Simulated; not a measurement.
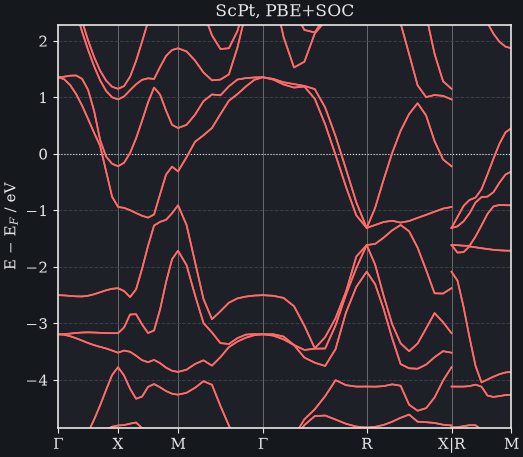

Band structure. Energies are counted from the Fermi level.

Question: Which Bravais lattice do the labels of the path belong to?

Answer: A simple cubic lattice: the path Γ–X–M–Γ–R–X|R–M runs through the special points of its Brillouin zone.

System: ScPt, space group Pm-3m, 2 atoms in the cell, CsCl type.

Method: DFT PBE, spin-orbit coupling, plane waves, PAW, 8×8×8 k mesh.

Question: Does this material conduct, going by its bands?

Answer: A metal: 4 spinor bands cross the Fermi level along this path (the two partners of a degenerate pair count as two).

Question: On which lines of the path do bands cross the Fermi level?

Answer: Bands cross the Fermi level on every line of the path.

Timing: the PBE single point with spin-orbit coupling behind this (2 atoms in its input) needed 9.9 s (wall time) on 4 threads of AMD EPYC 7R43 (Zen 3), with a peak memory of 0.62 GiB. The host was shared, so the time is rough. The program was a development build.
